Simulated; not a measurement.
## Run report: Gd2SO2, geometry relaxation (part 1 of 3)

System: Gd2SO2 (disordered cell, 15 atoms in the cell).
Method: DFT PBE, scalar-relativistic, plane waves, PAW, spin-polarised.

It belongs to a series of runs on one base structure; here: the quenched cell relaxed, volume free. Figures and captions count atoms from 1; the log counts them from 0 in places.

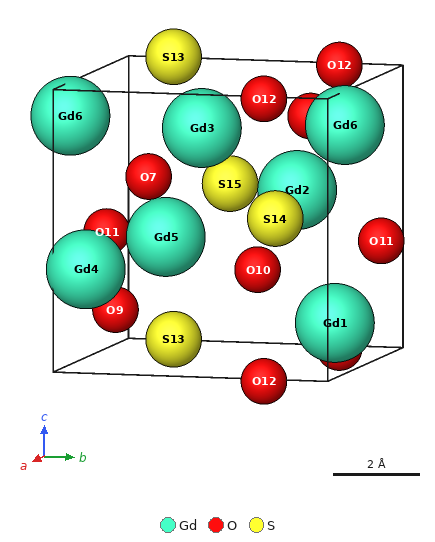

**Figure 1.** The structure as given in the input (spheres-only view of the cell of the calculation, seen slightly off an axis; atoms are numbered from 1 in the order of the input). An atom can appear more than once, as a periodic image.

The input
```yaml
crystal:
  lattice:
    - [6.6878766445, 0.0, 0.0]
    - [0.0, 6.6878766445, 0.0]
    - [0.0, 0.0, 6.6878766445]
  atoms:
    - { symbol: Gd, position: [0.2987050586, 0.8337005989, 0.1177099396], spin: 7.48 }
    - { symbol: Gd, position: [0.3426054522, 0.7083584299, 0.5892202047], spin: 7.48 }
    - { symbol: Gd, position: [0.856319251, 0.502575636, 0.8635074438], spin: 7.48 }
    - { symbol: Gd, position: [0.9210204139, 0.0973878373, 0.3576820661], spin: 7.48 }
    - { symbol: Gd, position: [0.465306674, 0.2634054001, 0.4232695489], spin: 7.48 }
    - { symbol: Gd, position: [0.7736474128, 0.000826286, 0.8804772496], spin: 7.48 }
    - { symbol: O, position: [0.6900735196, 0.2629822171, 0.6638983078] }
    - { symbol: O, position: [0.5041943284, 0.8020673147, 0.8736214859] }
    - { symbol: O, position: [0.6416143694, 0.1288447398, 0.1825446317] }
    - { symbol: O, position: [0.4103912479, 0.5830708384, 0.3113985994] }
    - { symbol: O, position: [0.2587528213, 0.9916934927, 0.4085210002] }
    - { symbol: O, position: [0.999591132, 0.7680320574, 0.9925812524] }
    - { symbol: S, position: [0.0905047134, 0.1890573769, 0.0137052524] }
    - { symbol: S, position: [0.7784600361, 0.7486376109, 0.5417814463] }
    - { symbol: S, position: [0.1197708809, 0.4027340197, 0.5751546498] }
basis:
  ecutwfc: 420
kpoints:
  mp_grid: { grid: [1, 1, 1] }
hamiltonian:
  xc: pbe
scf:
  occupations: { method: gaussian, width: 0.05 }
  lower_state_search: "off"
output:
  forces: true
  stress: true
  eigenvalues: true
  populations: true
magnetization:
  spin_polarized: true
relax:
  adjacent_minimum: "off"
  f_tol: 0.05
  max_steps: 45
  cell: { stress_tol: 0.3, fix: [shape] }
```

Run as:
```bash
dft run input.yaml --threads 8 --pin off --max-ram 14336MiB --backend cpu --events-out ev --progress --plain --runs-dir out
```

What the program printed
```
Gd: projections on atomic orbitals take those of the free atom [Kr 4d10] 4f7 5s2 5p6 5d1 6s2, of charge +0.00 (hamiltonian.pseudopotentials.projection_atoms); the dataset's partial waves leave at most 2.5e-4 of an orbital's norm unspanned inside its sphere
Engine: dft, aarch64-unknown-linux-gnu
Pseudopotentials: kind: paw
Pseudopotential: Gd, paw, valence charge 18, recommended cutoff 420 eV (normal), Gd.paw
Pseudopotential: O, paw, valence charge 6, recommended cutoff 420 eV (normal), O.paw
Pseudopotential: S, paw, valence charge 6, recommended cutoff 420 eV (normal), S.paw
Functional definition: PBE
  parameter kappa = 0.804
  parameter beta = 0.06672455060314922
  exchange = pbe_x(kappa = kappa, mu = beta*pi^2/3)
  correlation = pbe_c(beta = beta)
Crystal: 15 atoms, lattice volume = 299.133 Å³
Basis set: ecut = 420 eV, 5743 PW (Γ), exchange–correlation on 90×90×90 points (8 copies of the dense FFT grid, shifted against one another)
Bands: 125, of which v1, the nominal top of the filled ones, is band 81 counted from 1 (80 counted from 0)
Symmetry: 1 space group operations
Space group: P1 (ITA 1), of the structure as read, at distance tolerance 6.7e-5 Å
Magnetic group: BNS 1.1 (UNI 1), of the structure as read, at distance tolerance 6.7e-5 Å
k-points: 1
Non-local potential: Gd, projectors of the file, l = 0: 3, l = 1: 2, l = 2: 2, l = 3: 3
Non-local potential: O, projectors of the file, l = 0: 2, l = 1: 2, l = 2: 1
Non-local potential: S, projectors of the file, l = 0: 2, l = 1: 2, l = 2: 2
PAW form: soft (Blöchl's): semilocal exchange-correlation on the pseudo side does not see the compensation charge
PAW one-centre angular grid: Gd, 590 points (default); XC on 64 Gauss nodes
PAW one-centre angular grid: O, 110 points (default); XC on 64 Gauss nodes
PAW one-centre angular grid: S, 110 points (default); XC on 64 Gauss nodes
Initial density: superposition of atomic densities (chi_scale 0.1, normalization cell, long waves kept (reshape's long-wave potential 0.16 eV rms))
Starting moments: Σ|m| = 44.88 μB on 6 of 15 sites
Initial wavefunctions: pseudopotential atomic-orbital guess
Functional: x = pbe(κ = 0.804, μ = 0.2195149727645171), c = pbe(β = 0.06672455060314922)
SCF iter   1: F=—  HF=-62117.441453 eV  |F-HF|=—  |Δ(HF+E_count)|=         —  Δρ=2.42e-1 (↑1.98e-1 ↓2.42e-1)  dr2=3.63e2  dr2_m=7.45e1  M=34.237 μB ∫|m|=35.887 μB  β_m=0.03  ethr=3.10e-3  ⟨swp⟩=6.0  Hψ=899  notcnv=0  defer=4
Mixer restart at iter 1: flushing history
preconditioner: auto → Kerker (q_TF=auto, 2.463 Å⁻¹)  [metal: Δε(μ)=0.061 eV  Ē_g=11.181 eV  σ=0.050 eV  W_gap=0.47  n_scr=80 (ndim 8)  ℏωp=26.3 eV  f_vac=0.025  D(μ)=38.32/eV (n_scr^D=586)]
spin=Collinear: Kerker preconditioning applied to the charge; magnetization (m = ρ↑ − ρ↓) channel mixes plain (no charge-response kernel on spin).
SCF iter   2: F=—  HF=-62114.810504 eV  |F-HF|=—  |Δ(HF+E_count)|=    2.63e0  Δρ=1.87e-1 (↑1.86e-1 ↓1.87e-1)  dr2=2.73e1  dr2_m=9.10e1  M=42.000 μB ∫|m|=42.248 μB  β_m=0.19  ethr=3.10e-3  ⟨swp⟩=4.0  Hψ=457  notcnv=0  defer=39
Mixer restart at iter 2: flushing history
preconditioner: auto → Resta (q_TF=auto, 2.463 Å⁻¹)  ε∞=6.5  [insulator: Δε(μ)=0.284 eV  Ē_g=11.229 eV  σ=0.050 eV  W_gap=1.00  n_scr=80 (ndim 8)  ℏωp=26.3 eV  f_vac=0.024  D(μ)=0.01/eV (n_scr^D=0)  ε∞_Penn≈6.5]
spin=Collinear: Resta preconditioning applied to the charge; magnetization (m = ρ↑ − ρ↓) channel mixes plain (no charge-response kernel on spin).
SCF iter   3: F=—  HF=-62114.489203 eV  |F-HF|=—  |Δ(HF+E_count)|=   3.21e-1  Δρ=1.62e-1 (↑1.53e-1 ↓1.62e-1)  dr2=1.79e1  dr2_m=6.55e1  M=42.000 μB ∫|m|=42.296 μB  β_m=0.32  ethr=3.10e-3  ⟨swp⟩=2.0  Hψ=362  notcnv=0  defer=38
Mixer restart at iter 3: flushing history
SCF iter   4: F=—  HF=-62112.890244 eV  |F-HF|=—  |Δ(HF+E_count)|=    1.60e0  Δρ=1.20e-1 (↑1.08e-1 ↓1.20e-1)  dr2=1.18e1  dr2_m=3.40e1  M=42.000 μB ∫|m|=42.228 μB  β_m=0.58  ethr=3.10e-3  ⟨swp⟩=2.5  Hψ=465  notcnv=0  defer=35
Mixer restart at iter 4: flushing history
SCF iter   5: F=—  HF=-62109.730576 eV  |F-HF|=—  |Δ(HF+E_count)|=    3.16e0  Δρ=6.30e-2 (↑5.01e-2 ↓6.30e-2)  dr2=7.33e0  dr2_m=7.92e0  M=42.000 μB ∫|m|=42.102 μB  β_m=0.83  ethr=3.10e-3  ⟨swp⟩=2.0  Hψ=430  notcnv=0  defer=35
Mixer restart at iter 5: flushing history
SCF iter   6: F=—  HF=-62111.737726 eV  |F-HF|=—  |Δ(HF+E_count)|=    2.01e0  Δρ=2.22e-2 (↑1.64e-2 ↓2.22e-2)  dr2=4.53e0  dr2_m=4.83e-1  M=42.000 μB ∫|m|=42.037 μB  β_m=0.30  ethr=3.10e-3  ⟨swp⟩=2.0  Hψ=340  notcnv=0  defer=36
Mixer restart at iter 6: flushing history
spin-set hold released at iteration 6 (site moments contracting): the magnetisation degrees of freedom join the quasi-Newton model from the next iteration; the mixer history was flushed
SCF iter   7: F=—  HF=-62120.524543 eV  |F-HF|=—  |Δ(HF+E_count)|=    8.79e0  Δρ=1.65e-2 (↑1.21e-2 ↓1.65e-2)  dr2=2.78e0  dr2_m=2.54e-1  M=42.000 μB ∫|m|=42.046 μB  β_m=0.65  ethr=2.80e-3  ⟨swp⟩=2.0  Hψ=319  notcnv=0  defer=36
SCF iter   8: F=—  HF=-62128.505240 eV  |F-HF|=—  |Δ(HF+E_count)|=    7.98e0  Δρ=5.85e-3 (↑5.85e-3 ↓4.65e-3)  dr2=3.29e-1  dr2_m=5.23e-3  M=42.000 μB ∫|m|=42.090 μB  β_m=0.70  ethr=1.72e-3  ⟨swp⟩=4.0  Hψ=538  notcnv=0  defer=36
SCF iter   9: F=—  HF=-62128.508310 eV  |F-HF|=—  |Δ(HF+E_count)|=   3.07e-3  Δρ=3.15e-3 (↑2.93e-3 ↓3.15e-3)  dr2=1.61e-1  dr2_m=3.82e-4  M=42.000 μB ∫|m|=42.092 μB  β_m=0.73  ethr=2.03e-4  ⟨swp⟩=3.0  Hψ=429  notcnv=0  defer=36
SCF iter  10: F=—  HF=-62128.509424 eV  |F-HF|=—  |Δ(HF+E_count)|=   1.11e-3  Δρ=1.27e-3 (↑1.19e-3 ↓1.27e-3)  dr2=3.81e-2  dr2_m=4.33e-5  M=42.000 μB ∫|m|=42.082 μB  β_m=0.73  ethr=9.96e-5  ⟨swp⟩=2.5  Hψ=389  notcnv=0  defer=36
SCF iter  11: F=—  HF=-62128.517988 eV  |F-HF|=—  |Δ(HF+E_count)|=   8.56e-3  Δρ=7.66e-4 (↑6.15e-4 ↓7.66e-4)  dr2=1.00e-2  dr2_m=7.47e-5  M=42.000 μB ∫|m|=42.097 μB  β_m=0.65  ethr=2.35e-5  ⟨swp⟩=2.5  Hψ=459  notcnv=0  defer=36
SCF iter  12: F=—  HF=-62128.519033 eV  |F-HF|=—  |Δ(HF+E_count)|=   1.04e-3  Δρ=3.19e-4 (↑3.19e-4 ↓2.92e-4)  dr2=2.27e-3  dr2_m=8.18e-6  M=42.000 μB ∫|m|=42.089 μB  β_m=0.83  ethr=6.18e-6  ⟨swp⟩=2.0  Hψ=419  notcnv=0  defer=36
SCF iter  13: F=—  HF=-62128.521495 eV  |F-HF|=—  |Δ(HF+E_count)|=   2.46e-3  Δρ=2.10e-4 (↑2.10e-4 ↓1.99e-4)  dr2=5.43e-4  dr2_m=4.30e-6  M=42.000 μB ∫|m|=42.090 μB  β_m=0.66  ethr=1.40e-6  ⟨swp⟩=2.0  Hψ=400  notcnv=0  defer=36
SCF iter  14: F=—  HF=-62128.521498 eV  |F-HF|=—  |Δ(HF+E_count)|=   3.55e-6  Δρ=5.72e-5 (↑5.54e-5 ↓5.72e-5)  dr2=6.57e-5  dr2_m=2.44e-7  M=42.000 μB ∫|m|=42.090 μB  β_m=0.83  ethr=3.35e-7  ⟨swp⟩=2.0  Hψ=408  notcnv=0  defer=36
SCF iter  15: F=—  HF=-62128.521651 eV  |F-HF|=—  |Δ(HF+E_count)|=   1.53e-4  Δρ=3.97e-5 (↑3.87e-5 ↓3.97e-5)  dr2=2.55e-5  dr2_m=9.81e-8  M=42.000 μB ∫|m|=42.091 μB  β_m=0.80  ethr=4.06e-8  ⟨swp⟩=2.0  Hψ=397  notcnv=0  defer=36
SCF iter  16: F=—  HF=-62128.521675 eV  |F-HF|=—  |Δ(HF+E_count)|=   2.34e-5  Δρ=3.82e-5 (↑3.64e-5 ↓3.82e-5)  dr2=1.57e-5  dr2_m=4.16e-8  M=42.000 μB ∫|m|=42.091 μB  β_m=0.64  ethr=1.58e-8  ⟨swp⟩=2.0  Hψ=372  notcnv=0  defer=36
SCF iter  17: F=—  HF=-62128.521674 eV  |F-HF|=—  |Δ(HF+E_count)|=   5.23e-7  Δρ=7.19e-6 (↑6.72e-6 ↓7.19e-6)  dr2=8.30e-7  dr2_m=1.57e-8  M=42.000 μB ∫|m|=42.091 μB  β_m=0.82  ethr=9.66e-9  ⟨swp⟩=2.0  Hψ=328  notcnv=0  defer=36
SCF iter  18: F=—  HF=-62128.521676 eV  |F-HF|=—  |Δ(HF+E_count)|=   1.35e-6  Δρ=6.24e-6 (↑6.17e-6 ↓6.24e-6)  dr2=4.85e-7  dr2_m=2.45e-9  M=42.000 μB ∫|m|=42.091 μB  β_m=0.69  ethr=5.12e-10  ⟨swp⟩=2.0  Hψ=376  notcnv=0  defer=36
SCF iter  19: F=-62128.521676 eV  HF=-62128.521676 eV  |F-HF|=5.28e-8  |Δ(HF+E_count)|=   1.68e-8  Δρ=2.15e-6 (↑2.09e-6 ↓2.15e-6)  dr2=7.28e-8  dr2_m=1.21e-9  M=42.000 μB ∫|m|=42.091 μB  ethr=6.17e-11  ⟨swp⟩=12.5  Hψ=1292  notcnv=0
SCF 1 converged in 19 iterations: F = -62128.521676 eV  dr2 = 7.28e-8
  greatest PAW one-centre occupation: 0.999 electrons in one spin orbital (limit 2), on the Gd atom at site 4 (counted from 0), in its partial waves of l = 0
relax step   1: F+E_penalty+E_count = -62128.52167560 eV  Δ(F+E_penalty+E_count) = +0.000e0 eV  max|allowed force component| = 2.057e0 eV/Å  Δτ_max = 0.0000 Å  P = +4.765 GPa  Ω = 299.133 Å³  fix = [alpha, beta, gamma, b/a, c/a]  reactions: b/a -0.252, c/a +0.226 GPa; alpha -0.653, beta +3.565, gamma -0.679 GPa/rad  (19 SCF iters, dr2 threshold 1.00e-7 eV, accepted)
Crystal: 15 atoms, lattice volume = 315.294 Å³
Basis set: ecut = 420 eV, 6187 PW (Γ), exchange–correlation on 90×90×90 points (8 copies of the dense FFT grid, shifted against one another)
Initial density: handed on by an earlier stage of this run
Starting moments: Σ|m| = 44.88 μB on 6 of 15 sites; this step starts from the density that it was given
Initial wavefunctions: those handed on with the density
iter 1 solved again at ethr=6.10e-4 eV; its pass at ethr=3.10e-3 eV (dr2=9.88e-1 eV) is discarded
SCF iter   1: F=—  HF=-62123.664427 eV  |F-HF|=—  |Δ(HF+E_count)|=         —  Δρ=7.74e-2 (↑6.60e-2 ↓7.74e-2)  dr2=9.96e-1  dr2_m=1.46e1  M=42.000 μB ∫|m|=42.079 μB  β_m=0.30  ethr=6.10e-4  ⟨swp⟩=3.0  Hψ=1264  notcnv=0
preconditioner: auto → Resta (q_TF=auto, 2.442 Å⁻¹)  ε∞=5.7  [insulator: Δε(μ)=1.472 eV  Ē_g=11.829 eV  σ=0.050 eV  W_gap=1.00  n_scr=80 (ndim 8)  ℏωp=25.6 eV  f_vac=0.145  D(μ)=0.00/eV (n_scr^D=0)  ε∞_Penn≈5.7]
spin=Collinear: Resta preconditioning applied to the charge; magnetization (m = ρ↑ − ρ↓) channel mixes plain (no charge-response kernel on spin).
SCF iter   2: F=—  HF=-62126.439142 eV  |F-HF|=—  |Δ(HF+E_count)|=    2.77e0  Δρ=5.63e-2 (↑4.78e-2 ↓5.63e-2)  dr2=4.41e-1  dr2_m=7.74e0  M=42.000 μB ∫|m|=42.077 μB  β_m=0.65  ethr=6.10e-4  ⟨swp⟩=3.5  Hψ=582  notcnv=0
SCF iter   3: F=—  HF=-62129.538788 eV  |F-HF|=—  |Δ(HF+E_count)|=    3.10e0  Δρ=4.84e-3 (↑4.41e-3 ↓4.84e-3)  dr2=2.34e-1  dr2_m=4.11e-3  M=42.000 μB ∫|m|=42.070 μB  β_m=0.56  ethr=2.72e-4  ⟨swp⟩=6.5  Hψ=644  notcnv=0
SCF iter   4: F=—  HF=-62129.484093 eV  |F-HF|=—  |Δ(HF+E_count)|=   5.47e-2  Δρ=1.18e-3 (↑8.41e-4 ↓1.18e-3)  dr2=1.01e-2  dr2_m=9.66e-4  M=42.000 μB ∫|m|=42.092 μB  β_m=0.64  ethr=1.44e-4  ⟨swp⟩=3.0  Hψ=506  notcnv=0  defer=38
SCF iter   5: F=—  HF=-62129.482948 eV  |F-HF|=—  |Δ(HF+E_count)|=   1.15e-3  Δρ=4.41e-4 (↑3.77e-4 ↓4.41e-4)  dr2=2.33e-3  dr2_m=1.23e-4  M=42.000 μB ∫|m|=42.092 μB  β_m=0.71  ethr=6.25e-6  ⟨swp⟩=2.5  Hψ=415  notcnv=0  defer=38
SCF iter   6: F=—  HF=-62129.483369 eV  |F-HF|=—  |Δ(HF+E_count)|=   4.22e-4  Δρ=3.13e-4 (↑2.89e-4 ↓3.13e-4)  dr2=1.32e-3  dr2_m=1.19e-5  M=42.000 μB ∫|m|=42.096 μB  β_m=0.61  ethr=1.44e-6  ⟨swp⟩=2.0  Hψ=415  notcnv=0  defer=38
SCF iter   7: F=—  HF=-62129.483899 eV  |F-HF|=—  |Δ(HF+E_count)|=   5.29e-4  Δρ=9.08e-5 (↑8.44e-5 ↓9.08e-5)  dr2=2.35e-4  dr2_m=2.71e-6  M=42.000 μB ∫|m|=42.095 μB  β_m=0.81  ethr=8.17e-7  ⟨swp⟩=2.0  Hψ=351  notcnv=0  defer=38
SCF iter   8: F=—  HF=-62129.484097 eV  |F-HF|=—  |Δ(HF+E_count)|=   1.99e-4  Δρ=7.00e-5 (↑6.74e-5 ↓7.00e-5)  dr2=6.98e-5  dr2_m=2.22e-7  M=42.000 μB ∫|m|=42.096 μB  β_m=0.71  ethr=1.45e-7  ⟨swp⟩=2.0  Hψ=338  notcnv=0  defer=38
SCF iter   9: F=—  HF=-62129.484108 eV  |F-HF|=—  |Δ(HF+E_count)|=   1.11e-5  Δρ=2.47e-5 (↑2.47e-5 ↓2.45e-5)  dr2=9.11e-6  dr2_m=1.79e-7  M=42.000 μB ∫|m|=42.096 μB  β_m=0.72  ethr=4.31e-8  ⟨swp⟩=2.0  Hψ=332  notcnv=0  defer=38
SCF iter  10: F=—  HF=-62129.484116 eV  |F-HF|=—  |Δ(HF+E_count)|=   7.21e-6  Δρ=9.80e-6 (↑9.80e-6 ↓9.58e-6)  dr2=1.66e-6  dr2_m=4.81e-8  M=42.000 μB ∫|m|=42.096 μB  β_m=0.81  ethr=5.62e-9  ⟨swp⟩=2.0  Hψ=346  notcnv=0  defer=38
SCF iter  11: F=-62129.484118 eV  HF=-62129.484118 eV  |F-HF|=5.39e-7  |Δ(HF+E_count)|=   2.45e-6  Δρ=9.42e-6 (↑8.64e-6 ↓9.42e-6)  dr2=1.14e-6  dr2_m=6.23e-9  M=42.000 μB ∫|m|=42.096 μB  ethr=9.26e-10  ⟨swp⟩=12.0  Hψ=1428  notcnv=0
SCF 2 converged in 11 iterations: F = -62129.484118 eV  dr2 = 1.14e-6
  greatest PAW one-centre occupation: 0.999 electrons in one spin orbital (limit 2), on the Gd atom at site 1 (counted from 0), in its partial waves of l = 0
relax step   2: F+E_penalty+E_count = -62129.48411755 eV  Δ(F+E_penalty+E_count) = -9.624e-1 eV  max|allowed force component| = 8.200e-1 eV/Å  Δτ_max = 0.1946 Å  P = -0.830 GPa  Ω = 315.294 Å³  energy of the carried Pulay correction = -3.018e-2 eV  fix = [alpha, beta, gamma, b/a, c/a]  reactions: b/a +0.190, c/a +0.471 GPa; alpha +0.126, beta +3.457, gamma -0.892 GPa/rad  (11 SCF iters, dr2 threshold 1.50e-6 eV, accepted)
[... from here on the SCF iterations and repeated set-up lines of each step are left out, up to the last step ...]
SCF 3 converged in 10 iterations: F = -62129.903393 eV  dr2 = 8.28e-7
relax step   3: F+E_penalty+E_count = -62129.90339308 eV  Δ(F+E_penalty+E_count) = -4.193e-1 eV  max|allowed force component| = 5.320e-1 eV/Å  Δτ_max = 0.2000 Å  P = -0.067 GPa  Ω = 315.548 Å³  energy of the carried Pulay correction = -3.064e-2 eV  fix = [alpha, beta, gamma, b/a, c/a]  reactions: b/a +0.020, c/a +0.492 GPa; alpha -0.259, beta +3.142, gamma -0.978 GPa/rad  (10 SCF iters, dr2 threshold 1.50e-6 eV, accepted)
SCF 4 converged in 12 iterations: F = -62130.035188 eV  dr2 = 3.87e-8
relax step   4: F+E_penalty+E_count = -62130.03518821 eV  Δ(F+E_penalty+E_count) = -1.318e-1 eV  max|allowed force component| = 8.086e-1 eV/Å  Δτ_max = 0.1950 Å  P = +0.556 GPa  Ω = 317.414 Å³  energy of the carried Pulay correction = -3.402e-2 eV  fix = [alpha, beta, gamma, b/a, c/a]  reactions: b/a -0.266, c/a +0.247 GPa; alpha -0.398, beta +3.205, gamma -0.551 GPa/rad  (12 SCF iters, dr2 threshold 1.50e-6 eV, accepted)
SCF 5 converged in 9 iterations: F = -62130.304214 eV  dr2 = 1.14e-6
relax step   5: F+E_penalty+E_count = -62130.30421447 eV  Δ(F+E_penalty+E_count) = -2.690e-1 eV  max|allowed force component| = 3.114e-1 eV/Å  Δτ_max = 0.2000 Å  P = +0.403 GPa  Ω = 318.671 Å³  energy of the carried Pulay correction = -3.629e-2 eV  fix = [alpha, beta, gamma, b/a, c/a]  reactions: b/a -0.195, c/a +0.052 GPa; alpha +0.057, beta +2.976, gamma -0.279 GPa/rad  (9 SCF iters, dr2 threshold 1.50e-6 eV, accepted)
SCF 6 converged in 9 iterations: F = -62130.479997 eV  dr2 = 9.87e-7
```

Cost: the PBE cell relaxation behind this (15 atoms in its input) took 45 s of wall time on 8 threads of Arm Neoverse N1, with a peak memory of 0.62 GiB. The host was shared with other jobs. The program was a development build.
